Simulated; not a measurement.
# NaY: from a guess to a relaxed structure, part 2 of 2

Where does this trial cell of NaY go when cell and atoms are let free?

DFT PBE, scalar-relativistic, plane waves, PAW. Earlier steps stand in the parts before.

### 4 Changing settings: xc_grid 1

File input.yaml:

```yaml
crystal:
  lattice:
    - [3.4997482064, 0.0, 0.0]
    - [-1.7498741032, 3.0308708536, 0.0]
    - [0.0, 0.0, 12.5200924116]
  atoms:
    - { symbol: Na, position: [0.0, 0.0, 0.0] }
    - { symbol: Na, position: [0.0, 0.0, 0.5] }
    - { symbol: "Y", position: [0.6666666667, 0.3333333333, 0.75] }
    - { symbol: "Y", position: [0.3333333333, 0.6666666667, 0.25] }
basis:
  ecutwfc: 420
  xc_grid: 1
kpoints:
  mp_grid: { grid: [12, 12, 4] }
hamiltonian:
  xc: pbe
scf:
  occupations: { method: gaussian, width: 0.1 }
output:
  forces: true
  eigenvalues: true
  stress: true
```

Launch:

```console
> dft run input.yaml --threads 1 --pin off --max-ram 2560MiB --backend cpu --events-out ev --progress --plain --runs-dir out
```

Standard output, shortened:

```text
Warning: RAYON_NUM_THREADS=1 ignored (pool sized by the plan → 1); use --threads N
[...]
Pseudopotentials: kind: paw
Pseudopotential: Na, paw, valence charge 9, recommended cutoff 420 eV (normal), Na.paw
Pseudopotential: Y, paw, valence charge 11, recommended cutoff 420 eV (normal), Y.paw
Functional definition: PBE
[...]
Crystal: 4 atoms, lattice volume = 132.804 Å³
Basis set: ecut = 420 eV, 2555 PW (Γ)
[...]
  atom   1  Na     0.00000000    -0.00000000     0.00000000
  atom   2  Na     0.00000000     0.00000000     0.00000000
  atom   3  Y     -0.00000000     0.00000000    -0.00000000
  atom   4  Y      0.00000000    -0.00000000     0.00000000
[...]
--- Stress (GPa, compression-positive) ---
        0.005040       0.000000       0.000000
        0.000000       0.005040       0.000000
        0.000000       0.000000      -0.032672
  P = ⅓ Tr σ = -0.0075 GPa (-0.075 kbar)
--- Band table (eV; the first three rows and the last of 57) ---
[... band rows left out ...]
[...]
```

It took 16 s on 1 thread of Arm Neoverse N1, shared host; peak memory 0.41 GiB.

```tsv
run	ending	energy change	pressure (GPa)	gap (eV)	force (eV/Å)	cycles	time
step 3	converged	0	0.0	0.00	0.00	-	1.9 min
variant	converged	0.0 meV/atom	0.0	0.00	0.00	7	16 s
```

Changing the numerical grids hardly moves the energy: 0.0 meV/atom.

### 5 Second relaxation, mesh chosen anew

File input.yaml:

```yaml
crystal:
  lattice:
    - [3.4997482064, 0.0, 0.0]
    - [-1.7498741032, 3.0308708536, 0.0]
    - [0.0, 0.0, 12.5200924116]
  atoms:
    - { symbol: Na, position: [0.0, 0.0, 0.0] }
    - { symbol: Na, position: [0.0, 0.0, 0.5] }
    - { symbol: "Y", position: [0.6666666667, 0.3333333333, 0.75] }
    - { symbol: "Y", position: [0.3333333333, 0.6666666667, 0.25] }
basis:
  ecutwfc: 420
kpoints:
  mp_grid: { grid: [18, 18, 4] }
hamiltonian:
  xc: pbe
scf:
  occupations: { method: gaussian, width: 0.1 }
output:
  forces: true
  stress: true
  eigenvalues: true
  write_density: true
  write_potential: true
  elf: true
  volumetric_format: npy
relax:
  adjacent_minimum: "off"
  f_tol: 0.01
  max_steps: 80
  cell: { stress_tol: 0.05 }
```

Launch:

```console
> dft run input.yaml --threads 1 --pin off --max-ram 2560MiB --backend cpu --events-out ev --progress --plain --runs-dir out
```

Standard output, shortened:

```text
Warning: RAYON_NUM_THREADS=1 ignored (pool sized by the plan → 1); use --threads N
[...]
[... 4 set-up lines as earlier in the session ...]
[...]
Crystal: 4 atoms, lattice volume = 132.804 Å³
[...]
  F+E_penalty+E_count = -10669.12215160 eV   max|allowed force component| = 1.850e-17 eV/Å   (the final SCF, on the basis selected at the relaxed cell)
  cell:  # Å, volume = 132.8042 Å³
    - [3.4997482064049508, 0.0, 0.0]
    - [-1.7498741032024754, 3.0308708535957125, 0.0]
    - [0.0, 0.0, 12.5200924116]
  atoms:
    - { symbol: Na, position: [0.0, 0.0, 0.0] }
    - { symbol: Na, position: [0.0, 0.0, 0.5] }
    - { symbol: Y, position: [0.6666666666666667, 0.3333333333333333, 0.75] }
    - { symbol: Y, position: [0.3333333333333333, 0.6666666666666667, 0.25] }
```

Run time: 77 s. Hardware: 1 thread of Arm Neoverse N1, shared host; peak memory 0.56 GiB.

Step by step:

```csv
step,energy from step 1 (eV/cell),largest force component (eV/Å),pressure (GPa),volume (Å³)
1,0.0000,0.0000,-0.02,132.80
2,0.0000,0.0000,-0.02,132.80
```

Step 1 is the start. Step 2 repeats the geometry before it on a plane-wave basis chosen anew for that cell, so its energy need not be comparable with the rows above.

|  | before | after | change |
| --- | --- | --- | --- |
| a (Å) | 3.500 | 3.500 | 0.0 % |
| b (Å) | 3.500 | 3.500 | 0.0 % |
| c (Å) | 12.520 | 12.520 | 0.0 % |
| volume (Å³/atom) | 33.20 | 33.20 | 0.0 % |
| shortest distance (Å) | 3.500 | 3.500 | 0.0 % |
| space group (0.01 Å) | P6_3/mmc | P6_3/mmc | same |

The run keeps the 24 symmetry operations of the start, so it could not have lowered the symmetry.

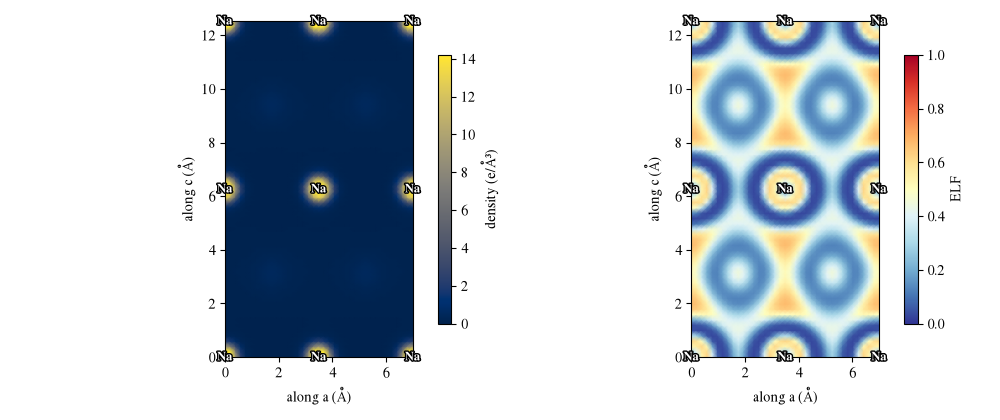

Density (left) and ELF (right) in a lattice plane of the grid's cell (edges 3.50 and 12.52 Å, at 0.000 of the third edge), which holds Na. Only atoms in the plane are labelled; the density scale stops at 14.20 e/Å³. Both are smooth fields of the valence electrons: close to the nuclei they are not physical.

The highest ELF values outside the cores: 0.67 between the atoms, 2.0 Å from Na.

### 6 Outcome

This closing draws on all 2 parts. Changes of volume or cell count from the first structure of part 1.

| quantity | value |
| --- | --- |
| symmetry at the end (tolerance 0.05 Å) | space group P6_3/mmc (No. 194) |
| conventional cell | a = 3.500 Å, b = 3.500 Å, c = 12.520 Å, α = 90.00°, β = 90.00°, γ = 120.00° |
| volume | 33.20 Å³/atom |
| energy over the elements | +0.27 eV/atom |
| gap on the mesh | none (metal) |

In words: The space group P6_3/mmc (No. 194) is kept, and the volume per atom shrinks by 7.0 % from the first guess. The formation energy is positive, so the separate elements lie lower. No finished test with a distortion of lower symmetry is shown, so the end may be a saddle point.
